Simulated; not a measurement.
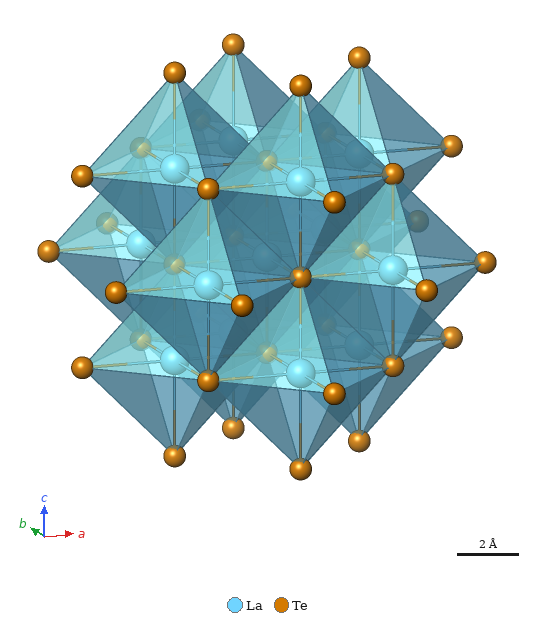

*The structure (polyhedral view of the cell 4 times as large as that of the calculation, set on its symmetry axes, seen slightly off an axis; polyhedra are completed across the faces of the cell).*

# Single-point calculation of LaTe

System: LaTe (Fm-3m, 2 atoms in the cell).
Method: DFT, gga, plane waves, PAW.

The structure was built on a prototype by a generator; it need not be a known phase.

The input
```yaml
crystal:
  lattice:
    - [0.0, 3.243651171, 3.243651171]
    - [3.243651171, 0.0, 3.243651171]
    - [3.243651171, 3.243651171, 0.0]
  atoms:
    - { symbol: La, position: [0.5, 0.5, 0.5] }
    - { symbol: Te, position: [0.0, 0.0, 0.0] }
basis:
  ecutwfc: 420
  ecutrho_ratio: 4
kpoints:
  mp_grid: { grid: [10, 10, 10] }
hamiltonian:
  xc: gga
scf:
  occupations: { method: gaussian, width: 0.05 }
  max_iter: 100
output:
  forces: true
  stress: true
```

Run on 2 threads of Arm Neoverse V1, 24 GiB of memory available, shared host.

Launch command:
```bash
dft run input.yaml --threads 2 --pin off --max-ram 2662MiB --backend cpu --events-out ev --progress --plain --runs-dir out
```

Log
```
Error: YAML parse error: error: line 15 column 7: hamiltonian.xc: unknown variant `gga`, expected one of `lda`, `lda-pw`, `pw92`, `pbe`, `pbesol`, `rpbe`, `revpbe`, `blyp`, `pbe0`, `revpbe0`, `b3lyp`, `b3lyp5`, `hse06`, `wpbeh`, `hiss`, `lc_wpbe`, `cam_b3lyp`, `hf`, `r2scan`, `r2scanh`, `r2scan0`, `r2scan50`
  --> <input>:15:7
   |
13 |   mp_grid: { grid: [10, 10, 10] }
14 | hamiltonian:
15 |   xc: gga
   |       ^ hamiltonian.xc: unknown variant `gga`, expected one of `lda`, `lda-pw`, `pw92`, `pbe`, `pbesol`, `rpbe`, `revpbe`, `blyp`, `pbe0`, `revpbe0`, `b3lyp`, `b3lyp5`, `hse06`, `wpbeh`, `hiss`, `lc_wpbe`, `cam_b3lyp`, `hf`, `r2scan`, `r2scanh`, `r2scan0`, `r2scan50`
16 | scf:
17 |   occupations: { method: gaussian, width: 0.05 }
   |
```

Outcome

```csv
quantity,value
outcome,refused by the program
space group (tolerance 0.01 Å),Fm-3m (225)
```

What went wrong

The input was spoiled on purpose: an unknown functional (`hamiltonian.xc`). The program refused the input: “YAML parse error: error: line 15 column 7: hamiltonian.xc: unknown variant `gga`, expected one of `lda`, `lda-pw`, `pw92`, `pbe`, `pbesol`, `rpbe`, `revpbe`, `blyp`, `pbe0`, `revpbe0`, `b3lyp`, `b3lyp5`, `hse06`, `wpbeh`, `hiss`, `lc_wpbe`, `cam_b3lyp`, `hf`, `r2scan`, `r2scanh`, `r2scan0`, `r2scan50` --> …”
